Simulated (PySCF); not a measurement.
```xyz
12
charge 0, multiplicity 1
N     3.4255    0.7241   -0.7105
C     2.3062    0.5423   -0.4562
C     0.9482    0.2738   -0.1664
C     0.1105    1.1370    0.4670
C    -1.2706    0.6805    0.6834
C    -1.5894   -0.5543    0.2368
Si   -0.0536   -1.2836   -0.5480
H     0.4287    2.1274    0.8073
H    -1.9811    1.3424    1.1896
H    -2.5895   -0.9761    0.3538
H     0.4771   -2.4937    0.1437
H    -0.1738   -1.5497   -2.0104
```

What structure does this define?

It has 12 atoms: 5 carbon, 5 hydrogen, 1 nitrogen and 1 silicon (C₅H₅NSi). Its SMILES string is `N#CC1=CC=C[SiH2]1`. Independent rings (smallest set): 1 of 5 members. Among its groups: nitrile, alkene, Si–H bond. This geometry has Cs symmetry. Coordination, clear cases only: 1 C linear; 4 C trigonal planar.

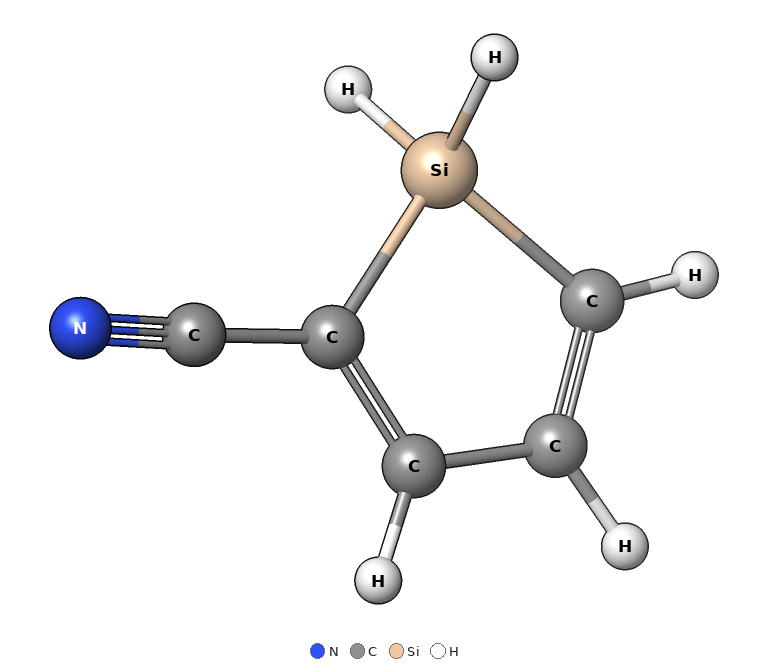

Source: calculation with PySCF.

Timing: the PySCF run behind this (12 atoms in its input) took 96 s of wall time on one thread of Arm Neoverse N1, with a peak memory of 0.57 GiB. The host was shared, so the time is rough.
